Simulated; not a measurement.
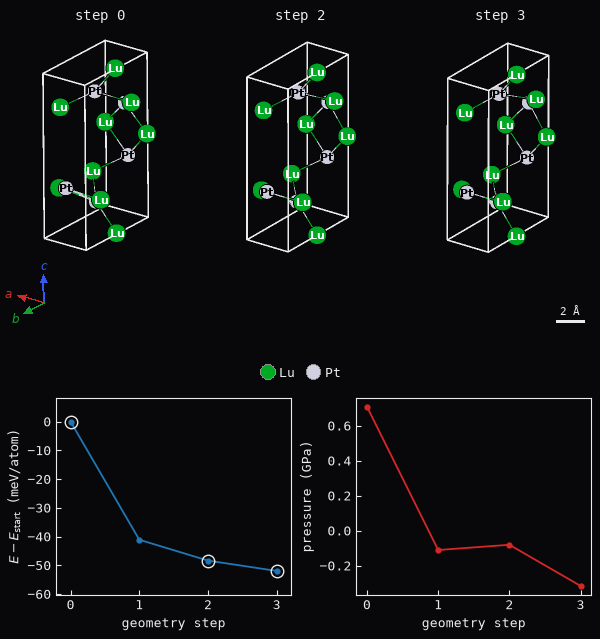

Frames of a relaxation of crystalline Lu$_{3}$Pt$_{2}$ (a generated structure, set up in P1) (coarse preliminary run), marked on the history of the run. A ball-and-stick model of the cell of the calculation, seen from a free direction.

Theory: DFT PBE, scalar-relativistic, plane waves, PAW. Set-up: plane-wave cutoff 420 eV; k-point mesh 6 × 4 × 2; occupations gaussian; smearing width 0.2 eV; no spin polarisation; cell and atoms relaxed; force threshold 0.025 eV/Å; at most 60 steps.

### What happens along the run?

The run was cut off at its time limit before the relaxation converged, so the last structure is only a point on the way. Over 3 geometry steps the energy falls by 51.9 meV per atom. Largest force component: 1.2 eV/Å at the start, 0.15 eV/Å at the end. The pressure goes from 0.71 to −0.32 GPa. The largest move relative to the cell is that of a Lu atom, 0.47 Å along [−1 −2 2]. By element the largest moves are Lu 0.47 Å, Pt 0.24 Å. The volume changes by −1.0 %, with a 3.625 → 3.634 Å (+0.2 %), b 7.400 → 7.456 Å (+0.8 %), c 13.028 → 12.745 Å (−2.2 %), α 89.2° → 90.3°, β 89.5° → 90.0°, γ 86.8° → 90.6°. Among the contacts that change: Lu–Pt 3.075 → 2.799 Å, Lu–Pt 2.563 → 2.808 Å, Lu–Lu 3.550 → 3.707 Å, Lu–Pt 2.964 → 2.810 Å. Among the angles between lasting bonds that change: Pt–Lu–Pt 177.6° → 164.6°, Pt–Lu–Pt 177.0° → 164.7°, Pt–Lu–Pt 177.9° → 166.7°. The space group stays P1 (No. 1). Cost: 9.5 min on 1 thread of Intel(R) Xeon(R) 6975P-C (Granite Rapids), on a shared host, peak memory 1.4 GiB. From step 0 to 2: a Lu atom moves most (0.27 Å), volume −0.4 %, energy −48.3 meV per atom. From step 2 to 3: a Lu atom moves most (0.20 Å), volume −0.7 %, energy −3.6 meV per atom.

```tsv
step	E − E(0), meV/atom	largest force component, eV/Å	pressure, GPa	volume, Å³/atom
0	0.00	1.2175	0.71	34.891
1	-41.09	0.3595	-0.11	34.972
2	-48.35	0.0730	-0.08	34.764
3	-51.95	0.1533	-0.32	34.529
```
